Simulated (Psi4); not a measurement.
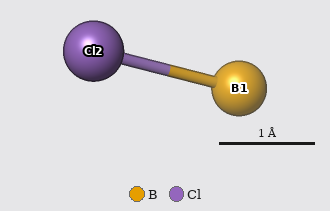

The structure as given in the input (ball-and-stick view, seen at a tilt; atoms are numbered from 1 in the order of the input). Bond lengths as drawn: B–Cl 1.72 Å.

**BCl: molecular dynamics (part 1 of 2)**

System: BCl.
Method: TPSS/cc-pVDZ, RKS (Psi4 1.11).

The geometry comes from this level: PBE0-D4/def2-TZVP.

### The input (bcl_ase.py)
```python
import numpy as np
from ase.calculators.psi4 import Psi4
from ase.io import read
from ase import units
from ase.md.velocitydistribution import MaxwellBoltzmannDistribution, Stationary
from ase.md.verlet import VelocityVerlet

atoms = read('bcl.xyz')
calc = Psi4(atoms=atoms, method='tpss', basis='cc-pVDZ', memory='1600MB', num_threads=1, charge=0, multiplicity=1, label='calc')
atoms.calc = calc

MaxwellBoltzmannDistribution(atoms, temperature_K=300.0, rng=np.random.default_rng(446))
Stationary(atoms)
dyn = VelocityVerlet(atoms, 0.25 * units.fs)
def show():
    ep, ek = atoms.get_potential_energy(), atoms.get_kinetic_energy()
    print(f'step {dyn.nsteps:3d}  Epot {ep:14.6f}  Ekin {ek:9.6f}  Etot {ep + ek:14.6f} eV  T {atoms.get_temperature():7.1f} K')
dyn.attach(show)
dyn.run(40)
```

### File bcl.xyz
```
2
BCl
B      0.000000     0.000000    -0.069660
Cl     0.000000     0.000000     1.648190
```

Run on 1 thread of Intel Xeon (Granite Rapids), 16 GiB of memory available, shared host.

Launch command:
```bash
python bcl_ase.py
```

### Log
```
gradient() will perform analytic gradient computation.

   => Loading Basis Set <=

    Name: CC-PVDZ
    Role: ORBITAL
    Keyword: BASIS

         ---------------------------------------------------------
                                   SCF
                              RKS Reference
                        1 Threads,   1525 MiB Core
         ---------------------------------------------------------

  ==> Geometry <==

    Molecular point group: c1
    Full point group: C_inf_v

    Geometry (in Angstrom), charge = 0, multiplicity = 1:

       Center              X                  Y                   Z               Mass
    ------------   -----------------  -----------------  -----------------  -----------------
         B            0.079703924082    -0.078234573264    -1.291663301777    11.009305360000
         CL          -0.025093326527     0.024630728226     0.406656627854    34.968852682000

  Running in c1 symmetry.

  Rotational constants: A = ************  B =      0.69284  C =      0.69284 [cm^-1]
  Rotational constants: A = ************  B =  20770.81939  C =  20770.81939 [MHz]
  Nuclear repulsion =   26.386582147849303

  Charge       = 0
  Multiplicity = 1
  Electrons    = 22
  Nalpha       = 11
  Nbeta        = 11

  ==> Algorithm <==

  SCF Algorithm Type is DF.
  DIIS enabled.
  MOM disabled.
  Fractional occupation disabled.
  Guess Type is SAD.
  Energy threshold   = 1.00e-08
  Density threshold  = 1.00e-08
  Integral threshold = 1.00e-12

  ==> Primary Basis <==

  Basis Set: CC-PVDZ
    Blend: CC-PVDZ
    Number of shells: 14
    Number of basis functions: 32
    Number of Cartesian functions: 34
    Spherical Harmonics?: true
    Max angular momentum: 2

  ==> DFT Potential <==

   => LibXC <=

    Version 7.1.2

   => Composite Functional: TPSS <=

    TPSS Meta-GGA XC Functional

    Deriv               =              1
    GGA                 =           TRUE
    Meta                =           TRUE

    Exchange Hybrid     =          FALSE
    MP2 Hybrid          =          FALSE

   => Exchange Functionals <=

    1.0000   XC_MGGA_X_TPSS

   => Correlation Functionals <=

    1.0000   XC_MGGA_C_TPSS

   => LibXC Density Thresholds  <==

    XC_MGGA_C_TPSS:  1.00E-15
    XC_MGGA_X_TPSS:  1.00E-15

   => Molecular Quadrature <=

    Radial Scheme          =       TREUTLER
    Pruning Scheme         =           NONE
    Nuclear Scheme         =       TREUTLER

    Blocking Scheme        =         OCTREE
    BS radius alpha        =              1
    Pruning alpha          =              1
    Radial Points          =             75
    Spherical Points       =            302
    Total Points           =          41978
    Total Blocks           =            374
    Max Points             =            254
    Max Functions          =             32
    Weights Tolerance      =       1.00E-15

   => Loading Basis Set <=

    Name: (CC-PVDZ AUX)
    Role: JKFIT
    Keyword: DF_BASIS_SCF

  ==> Integral Setup <==

  DFHelper Memory: AOs need 0.002 GiB; user supplied 1.023 GiB.
  SCF_SUBTYPE=INCORE selected. In-core MEM_DF algorithm will be used.
  Using in-core AOs.

  ==> MemDFJK: Density-Fitted J/K Matrices <==

    J tasked:                   Yes
    K tasked:                    No
    wK tasked:                   No
    Memory [MiB]:              1047
    Algorithm:                 Core
    Schwarz Cutoff:           1E-12
    Mask sparsity (%):       0.0000
    Fitting Condition:        1E-10

   => Auxiliary Basis Set <=

  Basis Set: (CC-PVDZ AUX)
    Blend: CC-PVDZ-JKFIT
    Number of shells: 60
    Number of basis functions: 182
    Number of Cartesian functions: 211
    Spherical Harmonics?: true
    Max angular momentum: 3

  Cached 100.0% of DFT collocation blocks in 0.095 [GiB].

  Minimum eigenvalue in the overlap matrix is 2.0913296457E-02.
  Reciprocal condition number of the overlap matrix is 7.0918748710E-03.
    Using symmetric orthogonalization.

  ==> Pre-Iterations <==

  SCF Guess: Superposition of Atomic Densities via on-the-fly atomic UHF (no occupation information).

   -------------------------
    Irrep   Nso     Nmo
   -------------------------
     A         32      32
   -------------------------
    Total      32      32
   -------------------------

  ==> Iterations <==

                           Total Energy        Delta E     RMS |[F,P]|

   @DF-RKS iter SAD:  -484.80892284638082   -4.84809e+02   0.00000e+00
   @DF-RKS iter   1:  -484.97696263636465   -1.68040e-01   6.82603e-03 ADIIS/DIIS
   @DF-RKS iter   2:  -484.95878718622862    1.81755e-02   8.43274e-03 ADIIS/DIIS
   @DF-RKS iter   3:  -485.01157473311633   -5.27875e-02   2.23218e-03 ADIIS/DIIS
   @DF-RKS iter   4:  -485.01442342309139   -2.84869e-03   4.68875e-04 ADIIS/DIIS
   @DF-RKS iter   5:  -485.01457988897545   -1.56466e-04   5.03377e-05 DIIS
   @DF-RKS iter   6:  -485.01458189078051   -2.00181e-06   2.68988e-06 DIIS
   @DF-RKS iter   7:  -485.01458189657205   -5.79155e-09   2.66232e-07 DIIS
   @DF-RKS iter   8:  -485.01458189663146   -5.94014e-11   2.32974e-08 DIIS
   @DF-RKS iter   9:  -485.01458189663225   -7.95808e-13   9.25614e-10 DIIS
  Energy and wave function converged.

  ==> Post-Iterations <==

   Electrons on quadrature grid:
      Ntotal   =   21.9999994353 ; deviation = -5.647e-07

    Orbital Energies [Eh]
    ---------------------

    Doubly Occupied:

       1A   -101.052015     2A     -9.294202     3A     -7.069301
       4A     -7.065709     5A     -7.065709     6A     -6.698487
       7A     -0.832744     8A     -0.472984     9A     -0.358216
      10A     -0.358216    11A     -0.230098

    Virtual:

      12A     -0.093716    13A     -0.093716    14A      0.089151
      15A      0.202908    16A      0.278850    17A      0.278850
      18A      0.352431    19A      0.452904    20A      0.488137
      21A      0.488137    22A      0.558130    23A      0.558130
      24A      0.563896    25A      0.563899    26A      0.746479
      27A      0.746481    28A      0.794642    29A      1.030448
      30A      1.051958    31A      1.051958    32A      1.292902

    Final Occupation by Irrep:
              A
    DOCC [    11 ]
    NA   [    11 ]
    NB   [    11 ]

  @DF-RKS Final Energy:  -485.01458189663225

   => Energetics <=

    Nuclear Repulsion Energy =             26.3865821478493032
    One-Electron Energy =                -719.8393152588315616
    Two-Electron Energy =                 240.6782532406842847
    DFT Exchange-Correlation Energy =     -32.2401020263342204
    Empirical Dispersion Energy =           0.0000000000000000
    VV10 Nonlocal Energy =                  0.0000000000000000
    Total Energy =                       -485.0145818966322508

Computation Completed

Properties will be evaluated at   0.000000,   0.000000,   0.000000 [a0]

Properties computed using the SCF density matrix

 Multipole Moments:

 ------------------------------------------------------------------------------------
     Multipole            Electronic (a.u.)      Nuclear  (a.u.)        Total (a.u.)
 ------------------------------------------------------------------------------------

 L = 1.  Multiply by 2.5417464519 to convert [e a0] to [Debye]
 Dipole X            :          0.0104562           -0.0530388           -0.0425826
 Dipole Y            :         -0.0102634            0.0520610            0.0417976
 Dipole Z            :         -0.1694502            0.8595347            0.6900845
 Magnitude           :                                                    0.6926593

 ------------------------------------------------------------------------------------

	total time  =          1 seconds =       0.02 minutes

         ------------------------------------------------------------
                                   SCF GRAD
         ------------------------------------------------------------

  ==> Geometry <==

    Molecular point group: c1
    Full point group: C_inf_v

    Geometry (in Angstrom), charge = 0, multiplicity = 1:

       Center              X                  Y                   Z               Mass
    ------------   -----------------  -----------------  -----------------  -----------------
         B            0.079703924082    -0.078234573264    -1.291663301777    11.009305360000
         CL          -0.025093326527     0.024630728226     0.406656627854    34.968852682000

  Nuclear repulsion =   26.386582147849300

  ==> Basis Set <==

  Basis Set: CC-PVDZ
    Blend: CC-PVDZ
    Number of shells: 14
    Number of basis functions: 32
    Number of Cartesian functions: 34
    Spherical Harmonics?: true
    Max angular momentum: 2

  ==> DFJKGrad: Density-Fitted SCF Gradients <==

    Gradient:                    1
    J tasked:                  Yes
    K tasked:                   No
    wK tasked:                  No
    Integrals threads:           1
    Memory [MiB]:             1144
    Schwarz Cutoff:          1E-12
    Fitting Condition:       1E-10

   => Auxiliary Basis Set <=

  Basis Set: (CC-PVDZ AUX)
    Blend: CC-PVDZ-JKFIT
    Number of shells: 60
    Number of basis functions: 182
    Number of Cartesian functions: 211
    Spherical Harmonics?: true
    Max angular momentum: 3

  ==> DFT Potential <==

   => LibXC <=

    Version 7.1.2

   => Composite Functional: TPSS <=

    TPSS Meta-GGA XC Functional

    Deriv               =              1
    GGA                 =           TRUE
    Meta                =           TRUE

    Exchange Hybrid     =          FALSE
    MP2 Hybrid          =          FALSE

   => Exchange Functionals <=

    1.0000   XC_MGGA_X_TPSS

   => Correlation Functionals <=

    1.0000   XC_MGGA_C_TPSS

   => LibXC Density Thresholds  <==

    XC_MGGA_C_TPSS:  1.00E-15
    XC_MGGA_X_TPSS:  1.00E-15

   => Molecular Quadrature <=

    Radial Scheme          =       TREUTLER
    Pruning Scheme         =           NONE
    Nuclear Scheme         =       TREUTLER

    Blocking Scheme        =         OCTREE
    BS radius alpha        =              1
    Pruning alpha          =              1
    Radial Points          =             75
    Spherical Points       =            302
    Total Points           =          41978
    Total Blocks           =            374
    Max Points             =            254
    Max Functions          =             32
    Weights Tolerance      =       1.00E-15

  -Total Gradient:
     Atom            X                  Y                   Z
    ------   -----------------  -----------------  -----------------
       1       -0.001339035881     0.001314350604     0.021700104825
       2        0.001338384912    -0.001313711635    -0.021689555360

	total time  =          1 seconds =       0.02 minutes
```

### Standard output
```
step   0  Epot  -13197.931600  Ekin  0.127583  Etot  -13197.804017 eV  T   493.5 K
step   1  Epot  -13197.929700  Ekin  0.125683  Etot  -13197.804017 eV  T   486.2 K
step   2  Epot  -13197.927732  Ekin  0.123715  Etot  -13197.804016 eV  T   478.6 K
step   3  Epot  -13197.925709  Ekin  0.121693  Etot  -13197.804016 eV  T   470.7 K
step   4  Epot  -13197.923646  Ekin  0.119631  Etot  -13197.804015 eV  T   462.8 K
step   5  Epot  -13197.921559  Ekin  0.117545  Etot  -13197.804014 eV  T   454.7 K
step   6  Epot  -13197.919463  Ekin  0.115450  Etot  -13197.804013 eV  T   446.6 K
step   7  Epot  -13197.917373  Ekin  0.113361  Etot  -13197.804012 eV  T   438.5 K
step   8  Epot  -13197.915305  Ekin  0.111295  Etot  -13197.804010 eV  T   430.5 K
step   9  Epot  -13197.913276  Ekin  0.109267  Etot  -13197.804009 eV  T   422.7 K
step  10  Epot  -13197.911302  Ekin  0.107294  Etot  -13197.804008 eV  T   415.0 K
step  11  Epot  -13197.909398  Ekin  0.105392  Etot  -13197.804006 eV  T   407.7 K
step  12  Epot  -13197.907580  Ekin  0.103575  Etot  -13197.804005 eV  T   400.6 K
step  13  Epot  -13197.905862  Ekin  0.101859  Etot  -13197.804003 eV  T   394.0 K
step  14  Epot  -13197.904258  Ekin  0.100256  Etot  -13197.804002 eV  T   387.8 K
step  15  Epot  -13197.902782  Ekin  0.098782  Etot  -13197.804000 eV  T   382.1 K
step  16  Epot  -13197.901447  Ekin  0.097448  Etot  -13197.803999 eV  T   376.9 K
step  17  Epot  -13197.900263  Ekin  0.096264  Etot  -13197.803998 eV  T   372.4 K
step  18  Epot  -13197.899239  Ekin  0.095242  Etot  -13197.803997 eV  T   368.4 K
step  19  Epot  -13197.898386  Ekin  0.094390  Etot  -13197.803996 eV  T   365.1 K
step  20  Epot  -13197.897711  Ekin  0.093715  Etot  -13197.803996 eV  T   362.5 K
step  21  Epot  -13197.897218  Ekin  0.093223  Etot  -13197.803995 eV  T   360.6 K
step  22  Epot  -13197.896912  Ekin  0.092917  Etot  -13197.803995 eV  T   359.4 K
step  23  Epot  -13197.896796  Ekin  0.092802  Etot  -13197.803995 eV  T   359.0 K
step  24  Epot  -13197.896871  Ekin  0.092877  Etot  -13197.803995 eV  T   359.3 K
step  25  Epot  -13197.897137  Ekin  0.093142  Etot  -13197.803995 eV  T   360.3 K
step  26  Epot  -13197.897590  Ekin  0.093594  Etot  -13197.803995 eV  T   362.0 K
step  27  Epot  -13197.898227  Ekin  0.094231  Etot  -13197.803996 eV  T   364.5 K
step  28  Epot  -13197.899043  Ekin  0.095046  Etot  -13197.803997 eV  T   367.7 K
step  29  Epot  -13197.900030  Ekin  0.096033  Etot  -13197.803998 eV  T   371.5 K
step  30  Epot  -13197.901181  Ekin  0.097182  Etot  -13197.803999 eV  T   375.9 K
step  31  Epot  -13197.902485  Ekin  0.098485  Etot  -13197.804000 eV  T   381.0 K
step  32  Epot  -13197.903932  Ekin  0.099931  Etot  -13197.804001 eV  T   386.5 K
```
